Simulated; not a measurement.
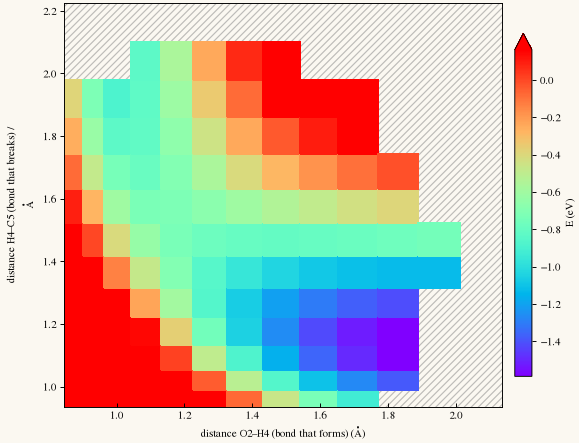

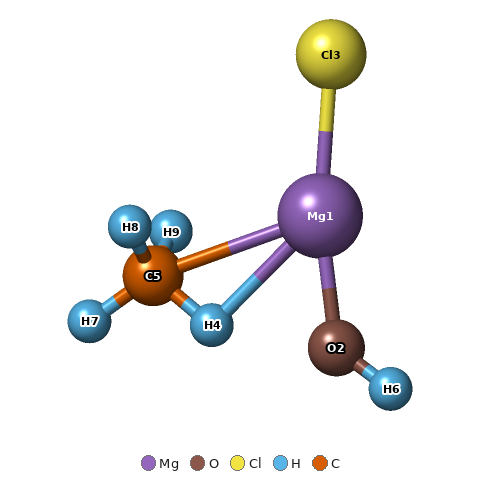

Energy landscape of the reacting system CH5ClMgO. First axis: distance O2–H4 (bond that forms). Second axis: distance H4–C5 (bond that breaks). Relaxed at each point: all other coordinates. The scan uses a 13 × 13 grid. At 44 points there is no value. Points are written as (first, second). Energies are in eV, from a guessed transition structure relaxed with its forming and breaking bonds held. Energies and slopes of some neighbouring points disagree (a jump in structure or state, or too coarse a mesh). The reference is spin-restricted, so regions where a bond is pulled apart into radicals lie too high. Theory: RKS PBE-D4/def2-SVP.

Drawn: one coloured cell a grid point, one colour for all values above the top of the scale, hatched blanks where no value was computed. The second picture is the structure at the lowest point.

**What does the map say about the system?**

The lowest grid point is at (1.828 Å, 1.091 Å), −1.59 eV from a guessed transition structure relaxed with its forming and breaking bonds held. The highest grid point, (0.873 Å, 0.963 Å), lies 7.11 eV above the lowest.

Each point was launched as `dft run input.yaml --threads 1 --pin off --max-ram 2560MiB --backend cpu --events-out ev --progress --plain --runs-dir out`. The whole map (125 points run) took 39 min on 1 thread of Intel(R) Xeon(R) Platinum 8259CL CPU @ 2.50GHz (Skylake/Cascade Lake) (shared host).
